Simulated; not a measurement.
# Bands of 1T-CaBr₂ monolayer along high-symmetry lines in an electric field

1T-CaBr₂ monolayer, a = 4.136 Å in the plane. Calculated with the PBEsol functional (a plane-wave cutoff of 420 eV and 12 × 12 × 1 k-points). The field stands at right angles to the layer. Each panel has its zero at its own valence-band top.

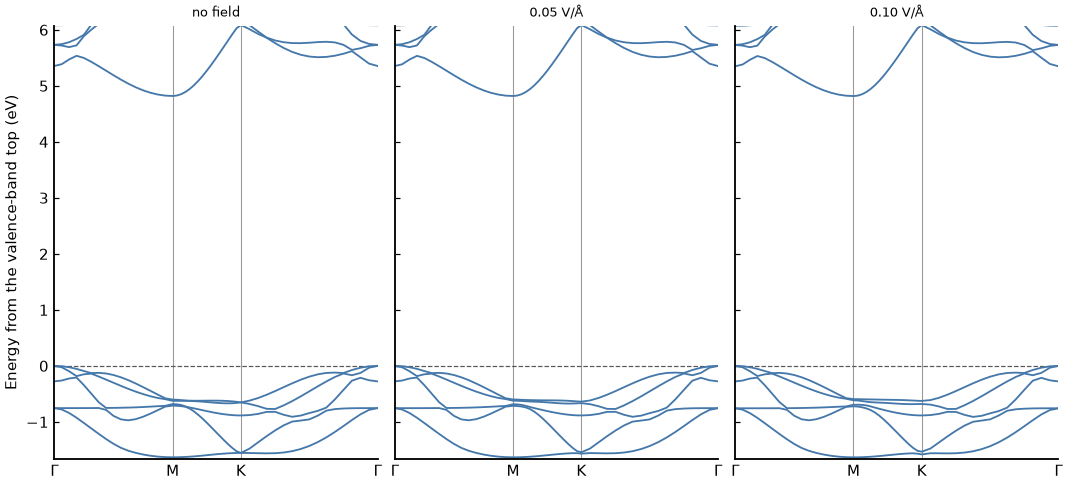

| field | gap on the path (eV) | smallest vertical gap (eV) | valence top | conduction bottom |
| --- | --- | --- | --- | --- |
| no field | 4.82 | 5.29 | Γ | M |
| 0.05 V/Å | 4.82 | 5.29 | Γ | M |
| 0.10 V/Å | 4.82 | 5.29 | Γ | M |

The gap on this path changes by less than 0.01 eV. Gaps from PBEsol tend to fall short of measured ones, often by a third or more. The run leaves out spin–orbit coupling, which splits some of these bands by up to a few tenths of an eV.

Wall times of the underlying runs (PBEsol-D3(BJ), CaBr2, 3 atoms, k-mesh 12×12×1, cutoff 420 eV), all on 4 threads of Intel Xeon Platinum 8259CL at 2.50GHz (Skylake/Cascade Lake), shared host:

| run | wall time |
| --- | --- |
| SCF, bands and DOS | 12 s |
| SCF and bands | 5.5 s |
| SCF and bands (altered settings) | 6 s |
